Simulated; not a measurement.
**Zr3TiO8: band-structure calculation (part 1 of 2)**

The run: band-structure calculation of Zr3TiO8 (Pmm2, 12 atoms in the cell). Method and program: DFT, PBE0, plane waves, PAW, no spin polarisation.

The structure was built on a prototype by a generator; it need not be a known phase. The geometry comes from this level: r2SCAN. Figures and captions count atoms from 1; the log counts them from 0 in places.

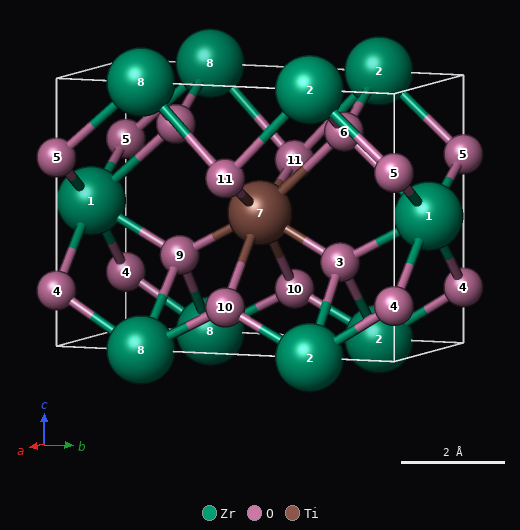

Figure 1. The structure (ball-and-stick view of the cell of the calculation, seen slightly off an axis; atoms are numbered from 1 in the order of the input). An atom can appear more than once, as a periodic image.

**The input**
```yaml
crystal:
  lattice:
    - [3.5488831212, 0.0, 0.0]
    - [0.0, 7.1003567814, 0.0]
    - [0.0, 0.0, 5.2434077431]
  atoms:
    - { symbol: Zr, position: [0.5, 0.0, 0.5082250858] }
    - { symbol: Zr, position: [0.0, 0.7498922349, 0.0003930475] }
    - { symbol: O, position: [0.5, 0.7376363658, 0.3205774491] }
    - { symbol: O, position: [0.0, 0.0, 0.2075834043] }
    - { symbol: O, position: [0.0, 0.0, 0.7046009127] }
    - { symbol: O, position: [0.5, 0.7491839131, 0.8089521293] }
    - { symbol: Ti, position: [0.5, 0.5, 0.4917822391] }
    - { symbol: Zr, position: [0.0, 0.2501077651, 0.0003930475] }
    - { symbol: O, position: [0.5, 0.2623636342, 0.3205774491] }
    - { symbol: O, position: [0.0, 0.5, 0.1732599159] }
    - { symbol: O, position: [0.0, 0.5, 0.6547031904] }
    - { symbol: O, position: [0.5, 0.2508160869, 0.8089521293] }
kpoints:
  mp_grid: { grid: [4, 2, 4] }
  band_path:
    path:
      - [0.0, 0.0, 0.0]
      - [0.5, 0.0, 0.0]
      - [0.5, 0.5, 0.0]
      - [0.0, 0.5, 0.0]
      - [0.0, 0.0, 0.5]
      - [0.5, 0.0, 0.5]
      - [0.5, 0.5, 0.5]
      - [0.0, 0.5, 0.5]
      - [0.28125, -0.5, 0.0]
    npoints: 1
hamiltonian:
  xc: pbe0
scf:
  occupations: { method: fixed }
  n_extra_bands: 7
output:
  forces: true
  stress: true
  eigenvalues: true
  write_density: true
  write_potential: true
  elf: true
  volumetric_format: npy
```

**Output**
```
Warning: output.stress: scf.convergence.dr2_threshold = 1e-7 eV (the SCF's general default) is looser than the 1.2e-9 eV advised for a printed stress (1e-10 eV for each atom of the cell: 12). What an SCF threshold leaves in a stress goes as its square root, and in the free energy as the threshold itself, and one threshold admits the most on a small cell: of the crystals measured, under no hybrid functional and no lock of the moments, on runs that ended without the residual-converged pass, on stresses that held no estimate of that error, the worst erred by over 100 MPa in a component at 1e-7 eV an atom and by under 5 at 1e-10. Set scf.convergence.dr2_threshold to 1.2e-9 eV or tighter. The threshold is an SCF's pass mark: one that does not reach it within its budget of iterations ends unconverged, or closes short of it on a stop that the run arms, and scf.convergence.dr2_threshold's page says what that costs each kind of run
Warning: output.stress: scf.exx.energy_threshold = 1e-6 eV is looser than the 1.2e-7 eV advised for a stress under a hybrid functional (1e-8 eV for each atom of the cell: 12). Every SCF of the exchange loop can meet its threshold on dr2 while the loop round them stops early: no threshold on dr2 bounds what that leaves in the stress. Set scf.exx.energy_threshold to 1.2e-7 eV or tighter. The threshold is the loop's pass mark: a loop that does not reach it within its budget of cycles ends unconverged, and scf.exx.energy_threshold's page has the law
scf.n_extra_bands = 7 over 48 filled bands (N_el = 96.0): the run solves 55 bands
Engine: dft, x86_64-unknown-linux-gnu
Pseudopotentials: kind: paw
Pseudopotential: Zr, paw, valence charge 12, recommended cutoff 420 eV (normal), Zr.paw
Pseudopotential: O, paw, valence charge 6, recommended cutoff 420 eV (normal), O.paw
Pseudopotential: Ti, paw, valence charge 12, recommended cutoff 420 eV (normal), Ti.paw
Functional definition: PBE0
  parameter a = 0.25
  parameter kappa = 0.804
  parameter beta = 0.06672455060314922
  exchange = (1 - a)*pbe_x(kappa = kappa, mu = beta*pi^2/3) + a*exact_x
  correlation = pbe_c(beta = beta)
davidson cushion auto → on  (no smearing: the cushion is to keep the highest requested band from converging to the state above it; pin scf.eigensolver.cushion to override)
Crystal: 12 atoms, lattice volume = 132.125 Å³
Basis set: ecut = 420 eV, 2553 PW (Γ), exchange–correlation on 48×96×72 points (8 copies of the dense FFT grid, shifted against one another)
Bands: 55, of which v1, the nominal top of the filled ones, is band 48 counted from 1 (47 counted from 0)
Symmetry: 4 space group operations
Space group: Pmm2 (ITA 25), of the structure as read, at distance tolerance 5.1e-5 Å
k-points: 18 of 32 (time reversal used)
Non-local potential: Zr, projectors of the file, l = 0: 3, l = 1: 2, l = 2: 2, l = 3: 2
Non-local potential: O, projectors of the file, l = 0: 2, l = 1: 2, l = 2: 1
Non-local potential: Ti, projectors of the file, l = 0: 3, l = 1: 2, l = 2: 3, l = 3: 1
PAW form: soft (Blöchl's): semilocal exchange-correlation on the pseudo side does not see the compensation charge
PAW frozen core: Zr, regenerated for the run's functional, and the local potential with it (the file was generated under x = pbe(κ = 0.804, μ = 0.2195149727645171), c = pbe(β = 0.06672455060314922))
PAW frozen core: O, regenerated for the run's functional, and the local potential with it (the file was generated under x = pbe(κ = 0.804, μ = 0.2195149727645171), c = pbe(β = 0.06672455060314922))
PAW frozen core: Ti, regenerated for the run's functional, and the local potential with it (the file was generated under x = pbe(κ = 0.804, μ = 0.2195149727645171), c = pbe(β = 0.06672455060314922))
PAW one-centre angular grid: Zr, 590 points (default); XC on 64 Gauss nodes
PAW one-centre angular grid: O, 110 points (default); XC on 64 Gauss nodes
PAW one-centre angular grid: Ti, 590 points (default); XC on 64 Gauss nodes
Initial density: superposition of atomic densities (neutral atoms: chi_scale 0, normalization atom), corrected by the library's trained network
Initial wavefunctions: pseudopotential atomic-orbital guess
Functional: x = pbe(κ = 0.804, μ = 0.2195149727645171), c = pbe(β = 0.06672455060314922), warm-up for x = 0.75 pbe(κ = 0.804, μ = 0.2195149727645171) + 0.25 exact, c = pbe(β = 0.06672455060314922)
SCF iter   1: F=—  HF=-19609.759719 eV  |F-HF|=—  |Δ(HF+E_count)|=         —  Δρ=3.91e-3  dr2=7.95e-3  ethr=1.77e-3  ⟨swp⟩=5.8  Hψ=4567  notcnv=0
preconditioner: auto → none  [insulator: Δε(μ)=2.708 eV  Ē_g=14.361 eV  n_scr=42 (ndim 8)  ℏωp=29.3 eV  f_vac=0.016]
SCF iter   2: F=—  HF=-19609.766886 eV  |F-HF|=—  |Δ(HF+E_count)|=   7.17e-3  Δρ=2.35e-3  dr2=6.09e-3  ethr=8.28e-6  ⟨swp⟩=5.3  Hψ=3871  notcnv=0  defer=1
SCF iter   3: F=—  HF=-19609.766292 eV  |F-HF|=—  |Δ(HF+E_count)|=   5.94e-4  Δρ=1.34e-3  dr2=1.63e-3  ethr=6.35e-6  ⟨swp⟩=4.2  Hψ=2718  notcnv=0  defer=2
SCF iter   4: F=—  HF=-19609.766623 eV  |F-HF|=—  |Δ(HF+E_count)|=   3.31e-4  Δρ=1.13e-3  dr2=1.35e-3  ethr=1.70e-6  ⟨swp⟩=3.8  Hψ=2644  notcnv=0
SCF iter   5: F=-19609.766366 eV  HF=-19609.766470 eV  |F-HF|=1.03e-4  |Δ(HF+E_count)|=   1.53e-4  Δρ=4.13e-4  dr2=1.60e-4  ethr=1.41e-6  ⟨swp⟩=3.0  Hψ=2213  notcnv=0
SCF 1 stopped early in 5 iterations: F = -19609.766366 eV  dr2 = 1.60e-4
  greatest PAW one-centre occupation: 0.999 electrons in one spin orbital (limit 2), on the Ti atom at site 6 (counted from 0), in its partial waves of l = 0
Initial density: handed on by an earlier stage of this run
Initial wavefunctions: those handed on with the density
Functional: x = 0.75 pbe(κ = 0.804, μ = 0.2195149727645171) + 0.25 exact, c = pbe(β = 0.06672455060314922)
Exchange kernel: α = 0.2500, full range, Wigner–Seitz truncation, v(0) = 8812.8423 eV·Å³, q-mesh 4×2×4, nearest image of the exchange supercell L = 14.20 Å, pair-density grid 18×36×25, without the augmentation charges, whose exchange is taken in its separable form by FFT convolution over the k-point mesh (sized by the pseudopotential files, 24×48×36 at the most), smooth part of the exact exchange by density-matrix convolution in up to 3.48 GiB of GPU memory as planned if the GPU has room (build and FFT work areas not counted)
Frozen-core exchange: fock
SCF iter   1: F=—  HF=-19615.733937 eV  |F-HF|=—  |Δ(HF+E_count)|=         —  Δρ=2.19e-2  dr2=9.80e-1  ethr=1.66e-6  ⟨swp⟩=8.2  Hψ=5552  notcnv=0
preconditioner: auto → none  [insulator: Δε(μ)=5.923 eV  Ē_g=18.000 eV  n_scr=42 (ndim 8)  ℏωp=29.3 eV  f_vac=0.016]
SCF iter   2: F=—  HF=-19615.611100 eV  |F-HF|=—  |Δ(HF+E_count)|=   1.23e-1  Δρ=2.19e-2  dr2=7.77e-1  ethr=1.66e-6  ⟨swp⟩=7.7  Hψ=5028  notcnv=0
SCF iter   3: F=—  HF=-19615.463231 eV  |F-HF|=—  |Δ(HF+E_count)|=   1.48e-1  Δρ=4.76e-3  dr2=3.88e-2  ethr=1.66e-6  ⟨swp⟩=6.0  Hψ=4341  notcnv=0
SCF iter   4: F=—  HF=-19615.558667 eV  |F-HF|=—  |Δ(HF+E_count)|=   9.54e-2  Δρ=4.30e-3  dr2=3.34e-2  ethr=1.66e-6  ⟨swp⟩=4.3  Hψ=3887  notcnv=0
SCF iter   5: F=—  HF=-19615.548510 eV  |F-HF|=—  |Δ(HF+E_count)|=   1.02e-2  Δρ=9.39e-4  dr2=8.44e-4  ethr=1.66e-6  ⟨swp⟩=4.9  Hψ=3702  notcnv=0
SCF iter   6: F=—  HF=-19615.551824 eV  |F-HF|=—  |Δ(HF+E_count)|=   3.31e-3  Δρ=7.44e-4  dr2=1.02e-3  ethr=5.53e-7  ⟨swp⟩=4.0  Hψ=3202  notcnv=0
SCF iter   7: F=—  HF=-19615.551538 eV  |F-HF|=—  |Δ(HF+E_count)|=   2.86e-4  Δρ=2.08e-4  dr2=8.33e-5  ethr=5.53e-7  ⟨swp⟩=4.0  Hψ=2961  notcnv=0
iter 8 solved again at ethr=4.42e-9 eV; its pass at ethr=7.52e-8 eV (dr2=4.25e-6 eV) is discarded
SCF iter   8: F=-19615.551516 eV  HF=-19615.551520 eV  |F-HF|=3.86e-6  |Δ(HF+E_count)|=   1.79e-5  Δρ=5.65e-5  dr2=1.53e-5  ethr=4.42e-9  ⟨swp⟩=3.3  Hψ=4724  notcnv=0
SCF 2 stopped early in 8 iterations: F = -19615.551516 eV  dr2 = 1.53e-5
  Residual-converged pass: ⟨swp⟩=3.5  Hψ=2921  notcnv=0  max |occ|·‖R‖ = 6.7e-6 eV (tolerance 6.7e-6 eV)  dr2=1.53e-5  dr2_onsite=4.43e-7  max |Δocc| = 0.0e0
hybrid outer 1: dexx = +1.163e-1 eV, tail = 1.80e-4 eV
Exchange kernel: α = 0.2500, full range, Wigner–Seitz truncation, v(0) = 8812.8423 eV·Å³, q-mesh 4×2×4, nearest image of the exchange supercell L = 14.20 Å, pair-density grid 18×36×25, without the augmentation charges, whose exchange is taken in its separable form by FFT convolution over the k-point mesh (sized by the pseudopotential files, 24×48×36 at the most), smooth part of the exact exchange by density-matrix convolution in up to 3.48 GiB of GPU memory as planned if the GPU has room (build and FFT work areas not counted)
Frozen-core exchange: fock
SCF iter   1: F=—  HF=-19615.551149 eV  |F-HF|=—  |Δ(HF+E_count)|=         —  Δρ=1.40e-4  dr2=2.39e-5  ethr=9.35e-7  ⟨swp⟩=3.6  Hψ=2347  notcnv=0
preconditioner: auto → none  [insulator: Δε(μ)=5.036 eV  Ē_g=17.512 eV  n_scr=42 (ndim 8)  ℏωp=29.3 eV  f_vac=0.019]
SCF iter   2: F=—  HF=-19615.551144 eV  |F-HF|=—  |Δ(HF+E_count)|=   5.33e-6  Δρ=4.69e-5  dr2=2.68e-6  ethr=2.38e-8  ⟨swp⟩=4.6  Hψ=2931  notcnv=0
SCF iter   3: F=—  HF=-19615.551154 eV  |F-HF|=—  |Δ(HF+E_count)|=   9.99e-6  Δρ=3.69e-5  dr2=1.92e-6  ethr=1.81e-9  ⟨swp⟩=5.6  Hψ=3069  notcnv=0
SCF iter   4: F=—  HF=-19615.551154 eV  |F-HF|=—  |Δ(HF+E_count)|=   5.56e-7  Δρ=7.97e-6  dr2=1.05e-7  ethr=1.81e-9  ⟨swp⟩=3.2  Hψ=2659  notcnv=0
SCF iter   5: F=—  HF=-19615.551154 eV  |F-HF|=—  |Δ(HF+E_count)|=   6.00e-7  Δρ=7.28e-6  dr2=4.95e-8  ethr=4.48e-11  ⟨swp⟩=6.4  Hψ=3636  notcnv=0
SCF iter   6: F=—  HF=-19615.551154 eV  |F-HF|=—  |Δ(HF+E_count)|=   1.21e-8  Δρ=2.62e-6  dr2=1.07e-8  ethr=4.48e-11  ⟨swp⟩=3.8  Hψ=2678  notcnv=0
SCF iter   7: F=—  HF=-19615.551154 eV  |F-HF|=—  |Δ(HF+E_count)|=   2.14e-9  Δρ=9.17e-7  dr2=8.80e-9  ethr=8.84e-12  ⟨swp⟩=3.9  Hψ=2655  notcnv=0
SCF iter   8: F=—  HF=-19615.551154 eV  |F-HF|=—  |Δ(HF+E_count)|=   5.29e-8  Δρ=2.27e-6  dr2=6.01e-9  ethr=2.45e-12 (applied; sched 1.00e-12)  ⟨swp⟩=7.0  Hψ=3703  notcnv=0
SCF iter   9: F=-19615.551154 eV  HF=-19615.551154 eV  |F-HF|=9.35e-10  |Δ(HF+E_count)|=   3.89e-9  Δρ=1.17e-6  dr2=1.09e-9  ethr=2.12e-12 (applied; sched 1.00e-12)  ⟨swp⟩=7.6  Hψ=3221  notcnv=0
SCF 3 converged in 9 iterations: F = -19615.551154 eV  dr2 = 1.09e-9
  Residual-converged pass: ⟨swp⟩=2.0  Hψ=2041  notcnv=0  max |occ|·‖R‖ = 9.5e-7 eV (tolerance 1.1e-6 eV)  dr2=1.09e-9  dr2_onsite=1.10e-10  max |Δocc| = 0.0e0
hybrid outer 2: dexx = +1.467e-5 eV, tail = 7.30e-8 eV, Δε = 3.62e-3 eV (about 7.41e-5 eV left of the loop's levels), ΔF = 1.61e-2 eV/Å (tail 1.42e-3)
Exchange kernel: α = 0.2500, full range, Wigner–Seitz truncation, v(0) = 8812.8423 eV·Å³, q-mesh 4×2×4, nearest image of the exchange supercell L = 14.20 Å, pair-density grid 18×36×25, without the augmentation charges, whose exchange is taken in its separable form by FFT convolution over the k-point mesh (sized by the pseudopotential files, 24×48×36 at the most), smooth part of the exact exchange by density-matrix convolution in up to 3.48 GiB of GPU memory as planned if the GPU has room (build and FFT work areas not counted)
Frozen-core exchange: fock
SCF iter   1: F=—  HF=-19615.551155 eV  |F-HF|=—  |Δ(HF+E_count)|=         —  Δρ=2.79e-6  dr2=1.03e-8  ethr=3.80e-10  ⟨swp⟩=6.8  Hψ=2670  notcnv=0
preconditioner: auto → none  [insulator: Δε(μ)=5.033 eV  Ē_g=17.511 eV  n_scr=42 (ndim 8)  ℏωp=29.3 eV  f_vac=0.019]
SCF iter   2: F=-19615.551155 eV  HF=-19615.551155 eV  |F-HF|=2.73e-9  |Δ(HF+E_count)|=   1.84e-9  Δρ=2.10e-6  dr2=3.33e-9  ethr=1.02e-11  ⟨swp⟩=6.9  Hψ=3284  notcnv=0  defer=6
SCF 4 converged in 2 iterations: F = -19615.551155 eV  dr2 = 3.33e-9
  Residual-converged pass: ⟨swp⟩=3.0  Hψ=2094  notcnv=0  max |occ|·‖R‖ = 1.6e-6 eV (tolerance 1.6e-6 eV)  dr2=3.33e-9  dr2_onsite=4.58e-10  max |Δocc| = 0.0e0
```

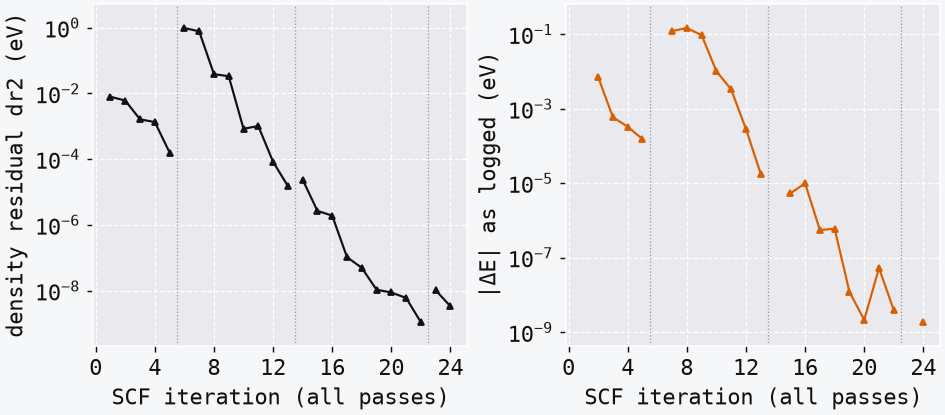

Figure 2. Convergence of the self-consistent field: density residual dr2 and size of the energy change against the SCF iteration. The run starts with a semilocal functional; after that each stretch between dotted lines is one SCF of the hybrid functional between two exact rebuilds of the exchange operator by the outer loop. Early passes are stopped at a loose threshold. The passes take 5, 8, 9 and 2 iterations.

```
hybrid outer 3: dexx = +4.898e-9 eV, tail = 7.61e-9 eV, Δε = 2.08e-4 eV (about 7.27e-5 eV left of the loop's levels), ΔF = 1.87e-4 eV/Å (tail 3.67e-4)
the search or the solves at the SCF's close seem to have found levels that the self-consistency loop had missed (the run counts 4). By its estimate they hold under 1e-12 electrons; where the run keeps them, the occupations were computed again with them
NSCF: frozen V_eff on 9 k-points
hybrid SCF converged: 3 outer / 19 inner (+5 warm-up), last move |dexx| = 4.90e-9 eV, tail = 7.61e-9 eV
Stability not checked: this state was not tested for a lower state beside it, because the functional holds exact exchange (a hybrid, or Hartree-Fock), whose exchange loop this test does not read (fock_operator; see scf.lower_state_search)
Free energy (F): -19615.551155 eV
Frozen-core exchange: fock
Harris-Foulkes:  -19615.551155 eV  (|F-HF|=2.73e-9)
Internal energy: -19615.551155 eV  (E = F + TS)
E sigma→0 (E₀):  -19615.551155 eV
Fermi energy:    9.501224 eV
--- Per-component energies (eV) ---
  E_band       = -635.698023
  E_kinetic    = 2691.545610
  E_local      = -4968.416768  (includes V_loc(G=0)·N_el)
  E_nonlocal   = 597.651862
  E_hartree    = 1710.332790
  E_xc         = -913.465417
  E_vxc        = -1127.951902  (∫ρ·V_xc dr)
  E_exx        = -330.972476  (= α·E_x^exact, valence–valence)
  E_paw        = -11109.924830  (= ΣΔE_a)
  E_vpaw       = -587.267440  (= ΣTr[D̂ρ^β])
  E_aug_tail   = 0.019998  (compensation charges beyond the density's cutoff)
  E_ewald      = -7290.805998
  E_core_change = -1.515928  (= ΣΔE_core)
  E_smearing   = -0.000000  (= −TS)
  E_closure    = 0.000000  (closes the sum)
  Σ components = -19615.551155   (vs F -19615.551155, Δ=0.00e0)
```

Timing: the PBE0 single point behind this (12 atoms in its input) needed 70 s on one NVIDIA H100 GPU, with 2 threads of AMD EPYC 7R13 (Zen 3). The host was shared, and the program was a development build.
